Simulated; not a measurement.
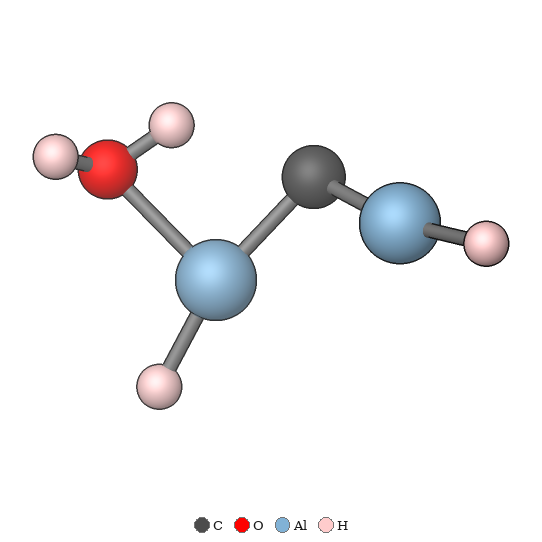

Rendered structure (ball-and-stick style). Every bond is drawn as one stick, whatever its order.

The geometry was computed by an optimisation with PBE-D4/def2-SVP. No frequency run is at hand to confirm it as a minimum.

Describe the molecule.

Formula CH₄Al₂O. This geometry has C1 symmetry. Coordination, clear cases only: 1 C bent; 1 O trigonal pyramidal; 1 Al T-shaped.

Timing: the calculation behind this (8 atoms in its input) took 42 s (wall time) on 2 threads of Arm Neoverse V2. The host was shared with other jobs. The program was a development build.
